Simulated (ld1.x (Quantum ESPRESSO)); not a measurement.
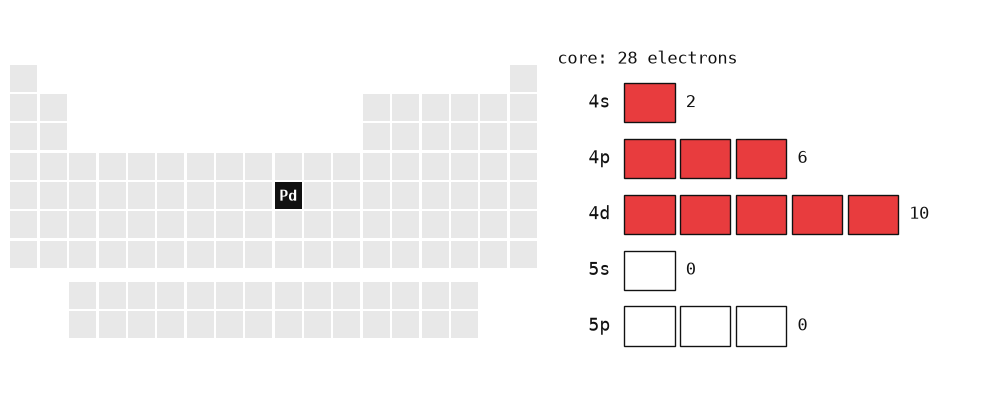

Figure 1. Left, the place of palladium in the periodic table; right, the valence shells of the reference configuration: a box for each of the 2l + 1 orbitals, shaded by the share of the shell that is filled, with the electron count at the right.

Pd: pseudopotential generation (part 1 of 2)

Palladium (Pd, Z = 46), core [Ar] 3d10, reference valence 4s2 4p6 4d10 5s0 5p0, valence charge 18. Computed at this level: PAW potential, BLYP, fully relativistic, made with ld1.x (Quantum ESPRESSO) 7.5.

### Input
```
 &input
   title='Pd', zed=46., rel=2, dft='BLYP', iswitch=3,
   config='[Kr] 4d10 5s0 5p0', rel_dist='average',
   nld=5, rlderiv=2.55, eminld=-8.0, emaxld=5.0, deld=0.04
 /
 &inputp
   pseudotype=3, lpaw=.true., tm=.true., lloc=-1, rcloc=1.35,
   nlcc=.true., new_core_ps=.true.,
   which_augfun='BESSEL', rmatch_augfun=1.10,
   file_pseudopw='Pd.UPF', file_wfcaegen='ae.wfc', file_wfcncgen='nc.wfc', file_beta='beta', file_chi='chi', file_wfcusgen='us.wfc'
 /
6
4S  1  0   2.00   0.00  1.40  1.50  0.0
5S  2  0   0.00   0.00  1.40  1.50  0.0
4P  2  1   6.00   0.00  1.40  1.50  0.0
5P  3  1   0.00   0.00  1.40  1.50  0.0
4D  3  2  10.00   0.00  2.10  2.35  0.0
4D  3  2   0.00   1.22  2.10  2.35  0.0
 &test
   configts(1)='4s2 4p6 4d10 5s0 5p0'
 /
```

### Input of the test run
```
 &input
   title='Pd', zed=46., rel=2, dft='BLYP', iswitch=2,
   config='[Kr] 4d10 5s0 5p0', rel_dist='average'
 /
 &test
   file_pseudo='Pd.UPF', nconf=8,
   configts(1)='4s2 4p6 4d10 5s0 5p0',
   configts(2)='4s2 4p6 4d9 5s0 5p0',
   configts(3)='4s2 4p6 4d8 5s0 5p0',
   configts(4)='4s2 4p6 4d7 5s0 5p0',
   configts(5)='4s2 4p6 4d8 5s1 5p0',
   configts(6)='4s2 4p6 4d6 5s0 5p0',
   configts(7)='4s2 4p6 4d9.5 5s0 5p0',
   configts(8)='4s2 4p5 4d10 5s0 5p0'
 /
```

Hardware: 1 CPU thread, shared host.

Command:
```bash
ld1.x < Pd.in > Pd.out
```

### Output
```
     Program LD1 v.7.5
     --------------------------- All-electron run ----------------------------

     Pd
     dirac relativistic calculation

     atomic number is 46.00
     dft =BLYP   lsd =0 sic =0 latt =0  beta=0.20 tr2=1.0E-14
     Exchange-correlation= BLYP
                           (   1   3   1   3   0   0   0)
     mesh =1235 r(mesh) =  99.12271 a.u. xmin = -7.00 dx = 0.01250
     1 Ry =  13.60569312 eV, c = 137.03599908

     n l j   nl                  e(Ry)          e(Ha)          e(eV)
     Spin orbit split results
     1 0 0.5 1S 1( 2.00)     -1775.5050      -887.7525    -24156.9764
     2 0 0.5 2S 1( 2.00)      -259.1643      -129.5821     -3526.1098
     2 1 0.5 2P 1( 2.00)      -240.4139      -120.2070     -3270.9983
     2 1 1.5 2P 1( 4.00)      -228.6915      -114.3458     -3111.5069
     3 0 0.5 3S 1( 2.00)       -46.7068       -23.3534      -635.4784
     3 1 0.5 3P 1( 2.00)       -39.3072       -19.6536      -534.8024
     3 1 1.5 3P 1( 4.00)       -37.2645       -18.6323      -507.0098
     4 0 0.5 4S 1( 2.00)        -6.2692        -3.1346       -85.2975
     4 1 0.5 4P 1( 2.00)        -3.9857        -1.9929       -54.2288
     4 1 1.5 4P 1( 4.00)        -3.6581        -1.8290       -49.7707
     3 2 1.5 3D 1( 4.00)       -24.1554       -12.0777      -328.6506
     3 2 2.5 3D 1( 6.00)       -23.7480       -11.8740      -323.1083
     4 2 1.5 4D 1( 4.00)        -0.3157        -0.1578        -4.2951
     4 2 2.5 4D 1( 6.00)        -0.2837        -0.1418        -3.8596
     5 0 0.5 5S 1( 0.00)        -0.2521        -0.1261        -3.4305
     5 1 0.5 5P 1( 0.00)        -0.0326        -0.0163        -0.4441
     5 1 1.5 5P 1( 0.00)        -0.0275        -0.0137        -0.3741
     Averaged results
     1 0     1S 1( 2.00)     -1775.5050      -887.7525    -24156.9764
     2 0     2S 1( 2.00)      -259.1643      -129.5821     -3526.1098
     2 1     2P 1( 6.00)      -232.5990      -116.2995     -3164.6707
     3 0     3S 1( 2.00)       -46.7068       -23.3534      -635.4784
     3 1     3P 1( 6.00)       -37.9454       -18.9727      -516.2740
     4 0     4S 1( 2.00)        -6.2692        -3.1346       -85.2975
     4 1     4P 1( 6.00)        -3.7673        -1.8836       -51.2567
     3 2     3D 1(10.00)       -23.9110       -11.9555      -325.3252
     4 2     4D 1(10.00)        -0.2965        -0.1482        -4.0338
     5 0     5S 1( 0.00)        -0.2521        -0.1261        -3.4305
     5 1     5P 1( 0.00)        -0.0292        -0.0146        -0.3975

     final scf error:  4.1E-15 reached in  24 iterations

     Etot =  -10095.028481 Ry,   -5047.514240 Ha, -137349.859577 eV

     Ekin =   10544.957703 Ry,    5272.478851 Ha,  143471.458497 eV
     Encl =  -24469.202442 Ry,  -12234.601221 Ha, -332920.459393 eV
     Eh   =    4118.822293 Ry,    2059.411147 Ha,   56039.432151 eV
     Exc  =    -289.606034 Ry,    -144.803017 Ha,   -3940.290832 eV

     normalization and overlap integrals

     s(1S/1S) =  1.000000  <r> =   0.0319  <r2> =    0.0014  r(max) =   0.0207
     s(2S/2S) =  1.000000  <r> =   0.1380  <r2> =    0.0225  r(max) =   0.1175
     s(2P/2P) =  1.000000  <r> =   0.1171  <r2> =    0.0168  r(max) =   0.0904
     s(2P/2P) =  1.000000  <r> =   0.1221  <r2> =    0.0182  r(max) =   0.0950
     s(3S/3S) =  1.000000  <r> =   0.3792  <r2> =    0.1647  r(max) =   0.3401
     s(3P/3P) =  1.000000  <r> =   0.3713  <r2> =    0.1604  r(max) =   0.3275
     s(3P/3P) =  1.000000  <r> =   0.3821  <r2> =    0.1697  r(max) =   0.3401
     s(4S/4S) =  1.000000  <r> =   0.9460  <r2> =    1.0158  r(max) =   0.8469
     s(4P/4P) =  1.000000  <r> =   1.0216  <r2> =    1.1993  r(max) =   0.8903
     s(4P/4P) =  1.000000  <r> =   1.0541  <r2> =    1.2777  r(max) =   0.9129
     s(3D/3D) =  1.000000  <r> =   0.3557  <r2> =    0.1511  r(max) =   0.2819
     s(3D/3D) =  1.000000  <r> =   0.3592  <r2> =    0.1539  r(max) =   0.2819
     s(4D/4D) =  1.000000  <r> =   1.5755  <r2> =    3.1910  r(max) =   1.0875
     s(4D/4D) =  1.000000  <r> =   1.6137  <r2> =    3.3696  r(max) =   1.1012
     s(5S/5S) =  1.000000  <r> =   3.4418  <r2> =   13.9083  r(max) =   2.6748
     s(5P/5P) =  1.000000  <r> =   6.1402  <r2> =   47.3072  r(max) =   4.2476
     s(5P/5P) =  1.000000  <r> =   6.4983  <r2> =   53.0936  r(max) =   4.4654

     ------------------------ End of All-electron run ------------------------

     --------------------- Generating PAW atomic setup --------------------

      Generating local potential from pseudized AE potential:
      Matching radius rcloc =   1.3500

      Local pseudo, rcloc= 1.345 Estimated cut-off energy=    14.12 Ry

      Computing core charge for nlcc:

       r > 0.61 : true rho core
      Core charge pseudized with two Bessel functions
      Integrated core pseudo-charge :  17.06

     Fully relativistic calculation: |psi|^2

     Wfc 4S LC norm =  0.99959117 SC norm =  0.00040882 missing  0.00000001
     Speed at rcutus      0.885 a.u.,  v/c =  0.006458,  (v/c)^2 = -0.00004171

     Wfc 5S LC norm =  0.99997037 SC norm =  0.00002741 missing  0.00000223
     Speed at rcutus      0.456 a.u.,  v/c =  0.003325,  (v/c)^2 =  0.00001106

     Wfc 4P LC norm =  0.99964814 SC norm =  0.00035184 missing  0.00000002
     Speed at rcutus      0.489 a.u.,  v/c =  0.003567,  (v/c)^2 = -0.00001272

     Wfc 4P LC norm =  0.99966643 SC norm =  0.00033351 missing  0.00000007
     Speed at rcutus      0.358 a.u.,  v/c =  0.002615,  (v/c)^2 = -0.00000684

     Wfc 5P LC norm =  0.99999144 SC norm =  0.00000806 missing  0.00000050
     Speed at rcutus      0.127 a.u.,  v/c =  0.000925,  (v/c)^2 =  0.00000086

     Wfc 5P LC norm =  0.99999245 SC norm =  0.00000552 missing  0.00000203
     Speed at rcutus      0.090 a.u.,  v/c =  0.000660,  (v/c)^2 =  0.00000044

     Wfc 4D LC norm =  0.99982624 SC norm =  0.00017375 missing  0.00000001
     Speed at rcutus      0.359 a.u.,  v/c =  0.002617,  (v/c)^2 =  0.00000685

     Wfc 4D LC norm =  0.99983220 SC norm =  0.00016562 missing  0.00000217
     Speed at rcutus      0.374 a.u.,  v/c =  0.002731,  (v/c)^2 =  0.00000746
      Wfc-us  4S rcutus= 1.486  Estimated cut-off energy=    24.70 Ry
      Wfc-us  5S rcutus= 1.486  Estimated cut-off energy=    49.22 Ry
      Wfc-us  4P rcutus= 1.486  Estimated cut-off energy=    37.98 Ry
      Wfc-us  4P rcutus= 1.486  Estimated cut-off energy=    37.74 Ry
      Wfc-us  5P rcutus= 1.486  Estimated cut-off energy=    67.07 Ry
      Wfc-us  5P rcutus= 1.486  Estimated cut-off energy=    64.85 Ry
      Wfc-us  4D rcutus= 2.331  Estimated cut-off energy=    21.63 Ry
      Wfc-us  4D rcutus= 2.331  Estimated cut-off energy=    21.58 Ry
      Wfc-us  4D rcutus= 2.331  Estimated cut-off energy=    39.37 Ry
      Wfc-us  4D rcutus= 2.331  Estimated cut-off energy=    39.23 Ry

     Required augmentation: BESSEL   radius:    1.100000
     Suggested rho cutoff for augmentation:  81.88 Ry

     Estimated PAW energy = -513.523448 Ryd

     The PAW screened D coefficients
    13.84568     4.95531     0.00000     0.00000     0.00000     0.00000
     0.00000     0.00000     0.00000     0.00000
     4.95531     1.64510     0.00000     0.00000     0.00000     0.00000
     0.00000     0.00000     0.00000     0.00000
     0.00000     0.00000     1.69463     0.00000     0.50412     0.00000
     0.00000     0.00000     0.00000     0.00000
     0.00000     0.00000     0.00000     2.11815     0.00000     0.44570
     0.00000     0.00000     0.00000     0.00000
     0.00000     0.00000     0.50412     0.00000     0.08153     0.00000
     0.00000     0.00000     0.00000     0.00000
     0.00000     0.00000     0.00000     0.44570     0.00000     0.06634
     0.00000     0.00000     0.00000     0.00000
     0.00000     0.00000     0.00000     0.00000     0.00000     0.00000
    -0.43245     0.00000     0.23944     0.00000
     0.00000     0.00000     0.00000     0.00000     0.00000     0.00000
     0.00000    -0.40048     0.00000     0.23265
     0.00000     0.00000     0.00000     0.00000     0.00000     0.00000
     0.23944     0.00000    -0.89631     0.00000
     0.00000     0.00000     0.00000     0.00000     0.00000     0.00000
     0.00000     0.23265     0.00000    -0.78567

     The PAW descreened D coefficients (US)
     3.29631     0.32047     0.00000     0.00000     0.00000     0.00000
     0.00000     0.00000     0.00000     0.00000
     0.32047    -0.17384     0.00000     0.00000     0.00000     0.00000
     0.00000     0.00000     0.00000     0.00000
     0.00000     0.00000     2.68095     0.00000    -0.11882     0.00000
     0.00000     0.00000     0.00000     0.00000
     0.00000     0.00000     0.00000     2.23276     0.00000    -0.02361
     0.00000     0.00000     0.00000     0.00000
     0.00000     0.00000    -0.11882     0.00000    -0.12325     0.00000
     0.00000     0.00000     0.00000     0.00000
     0.00000     0.00000     0.00000    -0.02361     0.00000    -0.06246
     0.00000     0.00000     0.00000     0.00000
     0.00000     0.00000     0.00000     0.00000     0.00000     0.00000
    11.43077     0.00000    -0.77198     0.00000
     0.00000     0.00000     0.00000     0.00000     0.00000     0.00000
     0.00000    11.00805     0.00000    -0.40937
     0.00000     0.00000     0.00000     0.00000     0.00000     0.00000
    -0.77198     0.00000   -14.14916     0.00000
     0.00000     0.00000     0.00000     0.00000     0.00000     0.00000
     0.00000    -0.40937     0.00000   -12.69434

     ------------------- End of pseudopotential generation -------------------

     --------------------------- All-electron run ----------------------------

     Pd
     dirac relativistic calculation

     atomic number is 46.00
     dft = SLA  LYP  B88  BLYP   lsd =0 sic =0 latt =0  beta=0.20 tr2=1.0E-14
     Exchange-correlation=  SLA  LYP  B88  BLYP
                           (   1   3   1   3   0   0   0)
     mesh =1235 r(mesh) =  99.12271 a.u. xmin = -7.00 dx = 0.01250
     1 Ry =  13.60569312 eV, c = 137.03599908

     n l j   nl                  e(Ry)          e(Ha)          e(eV)
     Spin orbit split results
     1 0 0.5 1S 1( 2.00)     -1775.5050      -887.7525    -24156.9764
     2 0 0.5 2S 1( 2.00)      -259.1643      -129.5821     -3526.1098
     2 1 0.5 2P 1( 2.00)      -240.4139      -120.2070     -3270.9983
     2 1 1.5 2P 1( 4.00)      -228.6915      -114.3458     -3111.5069
     3 0 0.5 3S 1( 2.00)       -46.7068       -23.3534      -635.4784
     3 1 0.5 3P 1( 2.00)       -39.3072       -19.6536      -534.8024
     3 1 1.5 3P 1( 4.00)       -37.2645       -18.6323      -507.0098
     4 0 0.5 4S 1( 2.00)        -6.2692        -3.1346       -85.2975
     4 1 0.5 4P 1( 2.00)        -3.9857        -1.9929       -54.2288
     4 1 1.5 4P 1( 4.00)        -3.6581        -1.8290       -49.7707
     3 2 1.5 3D 1( 4.00)       -24.1554       -12.0777      -328.6506
     3 2 2.5 3D 1( 6.00)       -23.7480       -11.8740      -323.1083
     4 2 1.5 4D 1( 4.00)        -0.3157        -0.1578        -4.2951
     4 2 2.5 4D 1( 6.00)        -0.2837        -0.1418        -3.8596
     5 0 0.5 5S 1( 0.00)        -0.2521        -0.1261        -3.4305
     5 1 0.5 5P 1( 0.00)        -0.0326        -0.0163        -0.4441
     5 1 1.5 5P 1( 0.00)        -0.0275        -0.0137        -0.3741
     Averaged results
     1 0     1S 1( 2.00)     -1775.5050      -887.7525    -24156.9764
     2 0     2S 1( 2.00)      -259.1643      -129.5821     -3526.1098
     2 1     2P 1( 6.00)      -232.5990      -116.2995     -3164.6707
     3 0     3S 1( 2.00)       -46.7068       -23.3534      -635.4784
     3 1     3P 1( 6.00)       -37.9454       -18.9727      -516.2740
     4 0     4S 1( 2.00)        -6.2692        -3.1346       -85.2975
     4 1     4P 1( 6.00)        -3.7673        -1.8836       -51.2567
     3 2     3D 1(10.00)       -23.9110       -11.9555      -325.3252
     4 2     4D 1(10.00)        -0.2965        -0.1482        -4.0338
     5 0     5S 1( 0.00)        -0.2521        -0.1261        -3.4305
     5 1     5P 1( 0.00)        -0.0292        -0.0146        -0.3975

     final scf error:  4.1E-15 reached in  24 iterations

     Etot =  -10095.028481 Ry,   -5047.514240 Ha, -137349.859577 eV

     Ekin =   10544.957703 Ry,    5272.478851 Ha,  143471.458497 eV
     Encl =  -24469.202442 Ry,  -12234.601221 Ha, -332920.459393 eV
     Eh   =    4118.822293 Ry,    2059.411147 Ha,   56039.432151 eV
     Exc  =    -289.606034 Ry,    -144.803017 Ha,   -3940.290832 eV

     normalization and overlap integrals

     s(1S/1S) =  1.000000  <r> =   0.0319  <r2> =    0.0014  r(max) =   0.0207
     s(2S/2S) =  1.000000  <r> =   0.1380  <r2> =    0.0225  r(max) =   0.1175
     s(2P/2P) =  1.000000  <r> =   0.1171  <r2> =    0.0168  r(max) =   0.0904
     s(2P/2P) =  1.000000  <r> =   0.1221  <r2> =    0.0182  r(max) =   0.0950
     s(3S/3S) =  1.000000  <r> =   0.3792  <r2> =    0.1647  r(max) =   0.3401
     s(3P/3P) =  1.000000  <r> =   0.3713  <r2> =    0.1604  r(max) =   0.3275
     s(3P/3P) =  1.000000  <r> =   0.3821  <r2> =    0.1697  r(max) =   0.3401
     s(4S/4S) =  1.000000  <r> =   0.9460  <r2> =    1.0158  r(max) =   0.8469
     s(4P/4P) =  1.000000  <r> =   1.0216  <r2> =    1.1993  r(max) =   0.8903
     s(4P/4P) =  1.000000  <r> =   1.0541  <r2> =    1.2777  r(max) =   0.9129
     s(3D/3D) =  1.000000  <r> =   0.3557  <r2> =    0.1511  r(max) =   0.2819
     s(3D/3D) =  1.000000  <r> =   0.3592  <r2> =    0.1539  r(max) =   0.2819
     s(4D/4D) =  1.000000  <r> =   1.5755  <r2> =    3.1910  r(max) =   1.0875
     s(4D/4D) =  1.000000  <r> =   1.6137  <r2> =    3.3696  r(max) =   1.1012
     s(5S/5S) =  1.000000  <r> =   3.4418  <r2> =   13.9083  r(max) =   2.6748
     s(5P/5P) =  1.000000  <r> =   6.1402  <r2> =   47.3072  r(max) =   4.2476
     s(5P/5P) =  1.000000  <r> =   6.4983  <r2> =   53.0936  r(max) =   4.4654

     ------------------------ End of All-electron run ------------------------

     Computing logarithmic derivative in   2.56031
     Computing logarithmic derivative in   2.56031
     Computing the partial wave expansion
     R is outside the sphere for l=    0 j= 0.50
     R is outside the sphere for l=    0 j= 0.50
     R is outside the sphere for l=    1 j= 0.50
     R is outside the sphere for l=    1 j= 0.50
     R is outside the sphere for l=    1 j= 1.50
     R is outside the sphere for l=    1 j= 1.50
     R is outside the sphere for l=    2 j= 1.50
     R is outside the sphere for l=    2 j= 1.50
     R is outside the sphere for l=    2 j= 2.50
     R is outside the sphere for l=    2 j= 2.50

     ---------------------- Testing the pseudopotential ----------------------

     Pd
     dirac relativistic calculation

     atomic number is 46.00   valence charge is 18.00
     dft = SLA  LYP  B88  BLYP   lsd =0 sic =0 latt =0  beta=0.20 tr2=1.0E-14
     mesh =1235 r(mesh) =  99.12271 xmin = -7.00 dx = 0.01250

     n l  j  nl             e AE (Ry)       e PS (Ry)    De AE-PS (Ry)
     1 0 0.5 4S   1( 2.00)       -6.26925       -6.26922       -0.00003
     2 1 0.5 4P   1( 2.00)       -3.98574       -3.98571       -0.00003
     2 1 1.5 4P   1( 4.00)       -3.65808       -3.65805       -0.00002
     3 2 1.5 4D   1( 4.00)       -0.31568       -0.31568       -0.00000
     3 2 2.5 4D   1( 6.00)       -0.28368       -0.28368       -0.00000
     2 0 0.5 5S   1( 0.00)       -0.25213       -0.25213       -0.00000
     3 1 0.5 5P   1( 0.00)       -0.03264       -0.03265        0.00001
     3 1 1.5 5P   1( 0.00)       -0.02750       -0.02752        0.00002

     eps = 1.9E-16  iter = 16

     Etot =  -10095.028481 Ry,   -5047.514240 Ha, -137349.859577 eV
     Etotps =  -513.523428 Ry,    -256.761714 Ha,   -6986.842172 eV

     Ekin =     348.790319 Ry,     174.395160 Ha,    4745.534045 eV
     Encl =    -798.429670 Ry,    -399.214835 Ha,  -10863.189072 eV
     Ehrt =     225.722132 Ry,     112.861066 Ha,    3071.106064 eV
     Ecxc =    -289.606209 Ry,    -144.803105 Ha,   -3940.293210 eV
     (Ecc =     -78.657747 Ry,     -39.328874 Ha,   -1070.193172 eV)

     ---------------------- End of pseudopotential test ----------------------
```

### Output of the test run (extracts)
```
     ---------------------- Testing the pseudopotential ----------------------

     Pd
     dirac relativistic calculation

     atomic number is 46.00   valence charge is 18.00
     dft =SLA  LYP  B88  BLYP   lsd =0 sic =0 latt =0  beta=0.20 tr2=1.0E-14
     mesh =1235 r(mesh) =  99.12271 xmin = -7.00 dx = 0.01250

     n l  j  nl             e AE (Ry)       e PS (Ry)    De AE-PS (Ry)
     1 0 0.5 4S   1( 2.00)       -6.26925       -6.26922       -0.00003
     2 1 0.5 4P   1( 2.00)       -3.98574       -3.98571       -0.00003
     2 1 1.5 4P   1( 4.00)       -3.65808       -3.65805       -0.00002
     3 2 1.5 4D   1( 4.00)       -0.31568       -0.31568       -0.00000
     3 2 2.5 4D   1( 6.00)       -0.28368       -0.28368       -0.00000
     2 0 0.5 5S   1( 0.00)       -0.25213       -0.25213       -0.00000
     3 1 0.5 5P   1( 0.00)       -0.03264       -0.03265        0.00001
     3 1 1.5 5P   1( 0.00)       -0.02750       -0.02752        0.00002

     eps = 8.0E-15  iter = 17

     Etot =  -10095.028481 Ry,   -5047.514240 Ha, -137349.859577 eV
     Etotps =  -513.523429 Ry,    -256.761714 Ha,   -6986.842185 eV

     Ekin =     348.790287 Ry,     174.395144 Ha,    4745.533612 eV
     Encl =    -798.429638 Ry,    -399.214819 Ha,  -10863.188640 eV
     Ehrt =     225.722130 Ry,     112.861065 Ha,    3071.106029 eV
     Ecxc =    -289.606207 Ry,    -144.803104 Ha,   -3940.293185 eV
     (Ecc =     -78.657747 Ry,     -39.328874 Ha,   -1070.193172 eV)

     ---------------------- End of pseudopotential test ----------------------
```

(Continued in part 2.) Outcome of the run: generated.

A run of the calculation behind this took 3.4 s of wall time on one thread (processor not recorded).
